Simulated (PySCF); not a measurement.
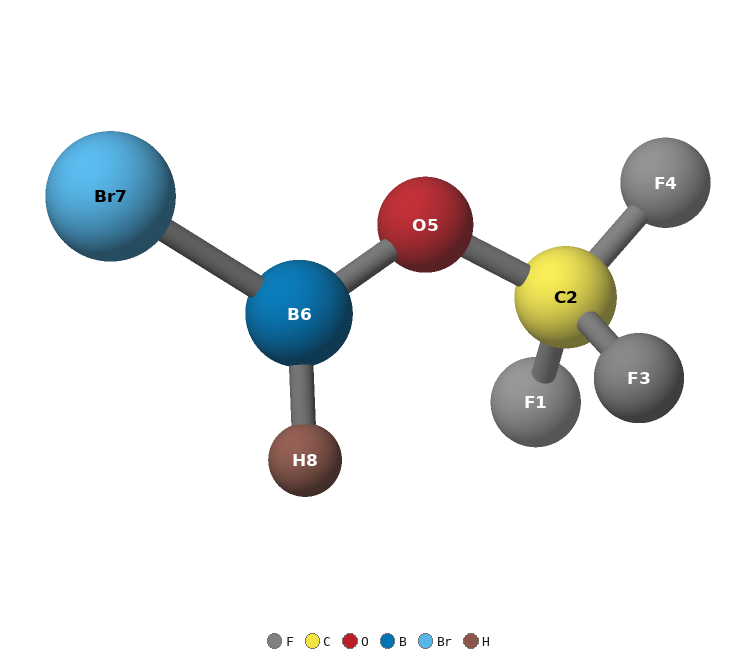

The computed structure is the end point of a PBE0-D3(BJ)/def2-SVP optimisation. No frequency run is at hand to confirm it as a minimum. Properties computed with delta-SCF UKS HF, pcX-2 on the ionised atom, pcseg-1 elsewhere, spin-free X2C (PySCF 2.14.0).

Give the core-electron binding energies (to vacuum) of F1 1s, C2 1s, O5 1s, B6 1s.

```json
{"atom": "F1", "level": "1s", "binding energy (eV)": "694.4"}
{"atom": "C2", "level": "1s", "binding energy (eV)": "301.6"}
{"atom": "O5", "level": "1s", "binding energy (eV)": "540.6"}
{"atom": "B6", "level": "1s", "binding energy (eV)": "199.6"}
```

Run time: the PySCF run behind this (8 atoms in its input) needed 26 s of wall time on one thread of Arm Neoverse V1, with a peak memory of 0.6 GiB. The host was shared with other jobs.
